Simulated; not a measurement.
# CH3O (hydroxymethyl radical) at U-wB97X/STO-3G

What is the electronic atomisation energy of CH3O (hydroxymethyl radical) at U-wB97X/STO-3G? 

The results are computed with an electronic-structure code.

64 further runs of the same task are left out: 10 that didn't finish, 54 set aside as unsound or not needed.

### Step 1. Starting point

CH3O has 5 atoms, charge 0, and is taken as a doublet. As SMILES, `[CH2]O`. The shape is that of a PBE0-D4/def2-TZVP optimisation. This is one conformer, not always the lowest.

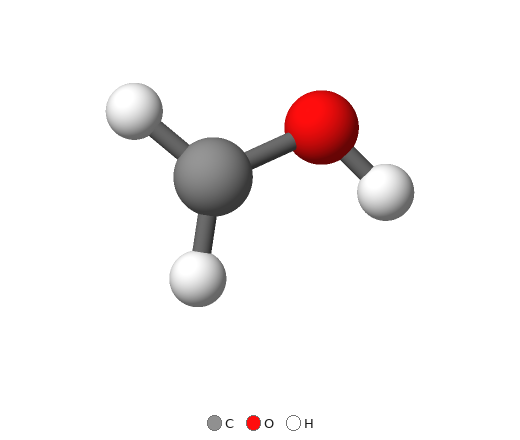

Viewed from a chosen angle; carbon grey, oxygen red, hydrogen white.

### Step 2. A single-point energy at U-wB97X/STO-3G

job.yaml reads:

```yaml
crystal:
  periodic: [false, false, false]
  atoms:
    - {symbol: C, position_ang: [-0.327200, -0.313600, 0.020200]}
    - {symbol: O, position_ang: [0.269400, 0.900700, 0.120200]}
    - {symbol: H, position_ang: [-1.375200, -0.266500, -0.236200]}
    - {symbol: H, position_ang: [0.274300, -1.179600, -0.230000]}
    - {symbol: H, position_ang: [1.208500, 0.785300, 0.284400]}
basis:
  gaussian: {orbitals: STO-3G}
magnetization: {spin_polarized: true, initial_magnetization: 1}
hamiltonian: {xc: {name: wB97X}}
accuracy: high
```

On the command line:

```
$ dft run job.yaml --threads 1 --pin off --max-ram 2610MiB --events-out events.jsonl --progress --plain --runs-dir runs
```

What it wrote:

```text
Warning: RAYON_NUM_THREADS=1 ignored (pool sized by the plan → 1); use --threads N
Functional definition: wB97X
  name "wB97X"
  parameter omega = 0.3/bohr
  parameter cx = 0.157706
  parameter cx1 = 0.726479
  parameter cx2 = 1.04760
  parameter cx3 = -5.70635
  parameter cx4 = 13.2794
  parameter css1 = -4.33879
  parameter css2 = 18.2308
  parameter css3 = -31.7430
  parameter css4 = 17.2901
  parameter cos1 = 2.37031
  parameter cos2 = -11.3995
  parameter cos3 = 6.58405
  parameter cos4 = -3.78132
  exchange = spin_sum(e_x_unif_sr(omega)*poly(b97_u_x, 1 - cx, cx1, cx2, cx3, cx4)) + cx*exact_x_sr(omega)
      + exact_x_lr(omega)
  correlation = spin_sum(e_c_pw_same_spin*poly(b97_u_same, 1, css1, css2, css3, css4))
      + integral(e_c_pw_opposite_spin*poly(b97_u_opposite, 1, cos1, cos2, cos3, cos4))
208 factors; integrals over basis functions are off by at most 3.9e-8 eV
116 factors; integrals over basis functions are off by at most 5.4e-10 eV
mean field evaluation 1: about -3087.9173 eV, gradient 7.3e0 eV
mean field evaluation 2: about -3088.2775 eV, gradient 3.4e0 eV
mean field evaluation 4: about -3088.3458 eV, gradient 1.9e-1 eV
mean field evaluation 8: about -3088.3223 eV, gradient 3.9e-3 eV
mean field evaluation 16: about -3088.3223 eV, gradient 9.0e-7 eV
mean field -3088.32229904 eV, -113.4937511499 hartree, gradient 2.9e-8 eV, S^2 0.752407; 0 other end points of the search recorded, 0 dependent functions left out
reference -3088.32229765 eV, -113.4937510987 hartree; 9, 8 occupied and 4, 5 virtual orbitals, 208 factors
Total energy: -3088.32229765 eV, -113.4937510987 hartree
```

Wall time 5.4 s (1 thread of Arm Neoverse V2, shared host); peak memory 0.31 GiB.

### Step 3. The C atom

run.yaml reads:

```yaml
basis:
  gaussian:
    orbitals: STO-3G
crystal:
  periodic: [false, false, false]
  atoms:
    - symbol: C
      position_ang: [0.000000, 0.000000, 0.000000]
total_charge: 0
magnetization:
  spin_polarized: true
  initial_magnetization: 2
hamiltonian:
  xc: {name: wB97X}
accuracy: high
```

Run the same way, it converges to -37.34788 Eh (log not shown).

### Step 4. The H atom, same level

run.yaml reads:

```yaml
crystal:
  periodic: [false, false, false]
  atoms:
    - symbol: H
      position_ang: [0.000000, 0.000000, 0.000000]
basis:
  gaussian: {orbitals: STO-3G}
accuracy: high
magnetization: {spin_polarized: true, initial_magnetization: 1}
hamiltonian: {xc: {name: wB97X}}
```

On the command line:

```
$ dft run run.yaml --threads 1 --pin off --max-ram 2610MiB --events-out events.jsonl --progress --plain --runs-dir runs
```

What it wrote, shortened:

```text
Warning: RAYON_NUM_THREADS=1 ignored (pool sized by the plan → 1); use --threads N
[... 2 set-up lines as earlier in the session ...]
[...]
      + exact_x_lr(omega)
[...]
      + integral(e_c_pw_opposite_spin*poly(b97_u_opposite, 1, cos1, cos2, cos3, cos4))
1 factors; integrals over basis functions are off by at most 4.6e-10 eV
1 factors; integrals over basis functions are off by at most 2.9e-10 eV
[...]
mean field -12.70558344 eV, -0.4669215794 hartree, gradient 0.0e0 eV, S^2 0.750000; 0 other end points of the search recorded, 0 dependent functions left out
reference -12.70558358 eV, -0.4669215842 hartree; 1, 0 occupied and 0, 1 virtual orbitals, 1 factors
Total energy: -12.70558358 eV, -0.4669215842 hartree
```

Run time: 0.22 s. Hardware: 1 thread of Arm Neoverse V2, shared host.

### Step 5. The O atom, same level

molecule.yaml reads:

```yaml
crystal:
  periodic: [false, false, false]
  atoms:
    - {symbol: O, position_ang: [0.000000, 0.000000, 0.000000]}
basis:
  gaussian:
    orbitals: STO-3G
magnetization:
  spin_polarized: true
  initial_magnetization: 2
hamiltonian:
  xc: {name: wB97X}
accuracy: high
```

On the command line:

```
$ dft run molecule.yaml --threads 1 --pin off --max-ram 2610MiB --events-out events.jsonl --progress --plain --runs-dir runs
```

What it wrote, shortened:

```text
Warning: RAYON_NUM_THREADS=1 ignored (pool sized by the plan → 1); use --threads N
[... 2 set-up lines as earlier in the session ...]
[...]
      + exact_x_lr(omega)
[...]
      + integral(e_c_pw_opposite_spin*poly(b97_u_opposite, 1, cos1, cos2, cos3, cos4))
15 factors; integrals over basis functions are off by at most 1.1e-9 eV
15 factors; integrals over basis functions are off by at most 3.1e-10 eV
[...]
mean field -2014.62968044 eV, -74.0362751911 hartree, gradient 0.0e0 eV, S^2 2.000000; 0 other end points of the search recorded, 0 dependent functions left out
reference -2014.62968021 eV, -74.0362751826 hartree; 5, 3 occupied and 0, 2 virtual orbitals, 15 factors
Total energy: -2014.62968021 eV, -74.0362751826 hartree
```

It took 0.58 s on 1 thread of Arm Neoverse V2, shared host; peak memory 0.13 GiB.

### Step 6. Results

Level: U-wB97X/STO-3G.

| quantity | value |
| --- | --- |
| molecule: total energy | -113.49375 Eh |
| molecule: ⟨S²⟩ | 0.752 |
| C atom: total energy | -37.34788 Eh |
| C atom: ⟨S²⟩ | 2.000 |
| H atom: total energy | -0.46692 Eh |
| H atom: ⟨S²⟩ | 0.750 |
| O atom: total energy | -74.03628 Eh |
| O atom: ⟨S²⟩ | 2.000 |
| electronic atomisation energy | 19.288 eV |

**Reading.** Taking the molecule apart into free atoms costs 19.29 eV (445 kcal/mol), before zero-point energy and without spin-orbit coupling. In a minimal basis such a difference can be off by several eV, whatever the method.
